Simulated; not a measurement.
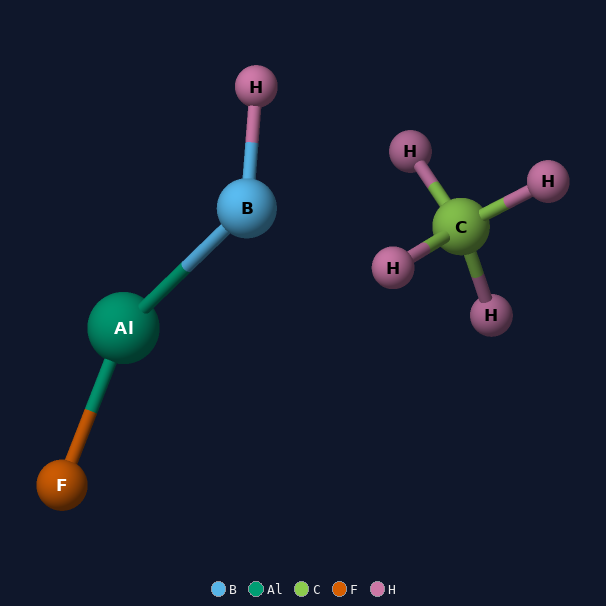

Computed geometry: PBE0-D4/def2-TZVP optimisation. No frequency run is at hand to confirm it as a minimum. Level of theory: RKS PBE0-D4/def2-TZVPP.

Q: What is the HOMO energy (Kohn–Sham orbital)?

A: −5.46 eV.

Q: Give the dispersion correction at this level.

A: −12.7 kJ/mol.

Q: What is the LUMO energy (Kohn–Sham orbital)?

A: −2.32 eV.

Timing: the PBE0-D4/def2-TZVPP run behind this (9 atoms in its input) took 2.7 s (wall time) on 2 threads of Arm Neoverse V2. The host was shared, and the program was a development build.
